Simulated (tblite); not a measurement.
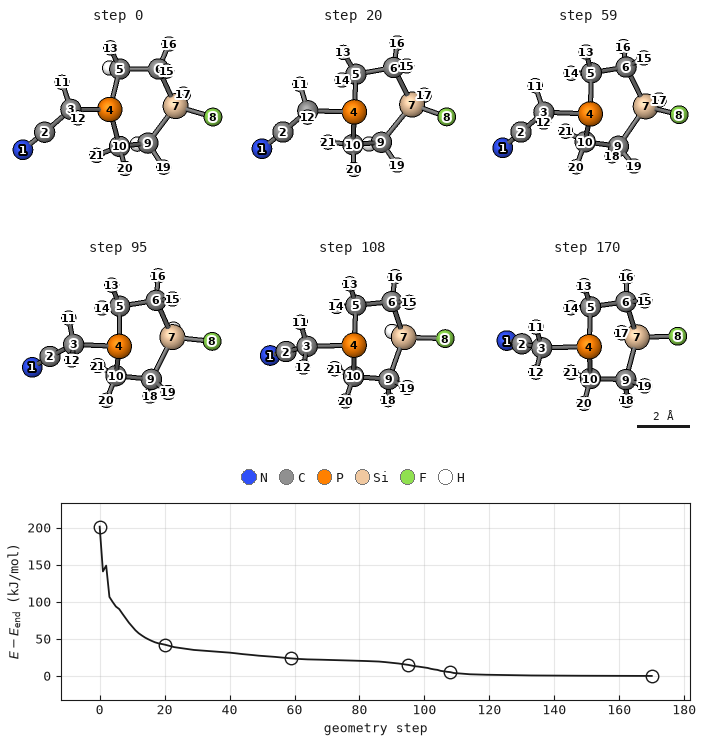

Frames of a relaxation of C6H11FNPSi, marked on the history of the run. The picture is a ball-and-stick view, seen at a tilt.

These are results of GFN2-xTB geometry optimisation, gas phase (tblite), not measurements. 

Describe the path.

Answer. Over 170 geometry steps the energy falls by 201.4 kJ/mol. The largest move after the best rigid fit is that of N1, 2.18 Å. Largest moves by element: N 2.18 Å, H 1.48 Å, F 1.47 Å, C 1.13 Å, P 0.73 Å, Si 0.53 Å. Among the contacts that change: P4–Si7 3.166 → 3.415 Å, Si7–C9 1.818 → 1.897 Å, Si7–F8 1.683 → 1.619 Å, C3–P4 1.824 → 1.887 Å. Among the angles between lasting bonds that change: C3–P4–C10 119.2° → 98.3°, C3–P4–C5 115.7° → 98.2°, C5–P4–C10 112.3° → 99.1°. Among other motions, torsion angles change about C9–C10 by about 75°, Si7–C9 by about 60°. From step 0 to 20: P and H atoms move most (0.59 Å), energy −159.1 kJ/mol. From step 20 to 59: H20 moves most (0.60 Å), energy −18.6 kJ/mol. From step 59 to 95: F and H atoms move most (0.67 Å), energy −8.73 kJ/mol. From step 95 to 108: N and H atoms move most (0.64 Å), energy −9.78 kJ/mol. From step 108 to 170: N1 moves most (0.59 Å), energy −5.13 kJ/mol.

```tsv
step	E − E(0), kJ/mol
0	0.00
1	-60.40
2	-52.55
3	-94.82
4	-101.64
5	-107.80
6	-111.12
7	-117.44
8	-123.41
9	-129.57
10	-134.73
18	-157.29
27	-165.19
35	-168.42
44	-171.94
52	-175.03
61	-178.41
69	-179.58
77	-180.53
86	-181.97
94	-185.84
103	-192.60
111	-198.14
119	-199.76
128	-200.47
136	-200.82
145	-201.05
153	-201.21
162	-201.35
170	-201.39
```

Time and hardware: the GFN2-xTB geometry optimisation behind this (21 atoms in its input) took 1.6 s (wall time) on one thread of Arm Neoverse V2, with a peak memory of 0.18 GiB. The host was shared with other jobs.
